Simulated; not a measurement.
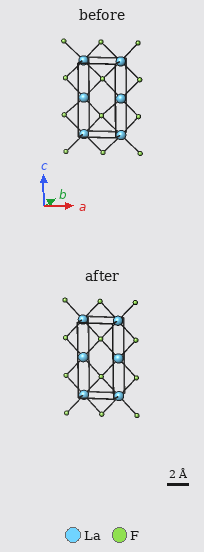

The structure of crystalline LaF (a generated structure, set up in P1) (coarse preliminary run) before (top) and after (bottom) a relaxation, at one scale.

The picture is a ball-and-stick view of the cell of the calculation, seen slightly off an axis.

Level of theory: DFT PBE, scalar-relativistic, plane waves, PAW. Set-up: plane-wave cutoff 420 eV; k-point mesh 6 × 6 × 4; occupations gaussian; smearing width 0.2 eV; no spin polarisation; cell and atoms relaxed; force threshold 0.025 eV/Å; at most 60 steps.

Summarise the run.

Over 7 accepted moves (9 points after the start) the energy falls by 31.5 meV per atom. The largest force component goes from 0.44 to 0.00032 eV/Å. The pressure goes from −2.45 to 0.02 GPa. At 2 points the geometry stayed and the basis and grid were re-selected for the new cell (energy shift of 1.4 meV per atom at most each time). The largest move relative to the cell is that of a La atom, 0.099 Å roughly along [−2 3 1]. Largest moves by element: La 0.099 Å, F 0.094 Å. Cell: a 3.736 → 3.521 Å (−5.8 %), b 3.754 → 3.667 Å (−2.3 %), c 7.194 → 7.331 Å (+1.9 %), α 91.3° → 90.0°, β 88.7° → 90.0°, γ 91.2° → 90.0°. Volume −6.1 %. Some distances before and after: La–La 3.736 → 3.521 Å, F–La 2.688 → 2.541 Å, F–La 2.417 → 2.541 Å, F–La 2.645 → 2.541 Å. Among the angles between lasting bonds that change: La–F–La 83.7° → 92.3°, F–La–F 85.0° → 92.3°, F–La–F 173.2° → 180.0°. The space group (tolerance 0.01 Å) goes from P1 (No. 1) to Pmmm (No. 47).

Run time: the PBE cell relaxation behind this (4 atoms in its input) needed 1.7 min of wall time on one thread of Intel Xeon 6975P-C (Granite Rapids), with a peak memory of 0.49 GiB. The command was `dft run input.yaml --threads 1 --pin off --max-ram 2560MiB --backend cpu --events-out ev --progress --plain --runs-dir out`. The host was shared, and the program was a development build.
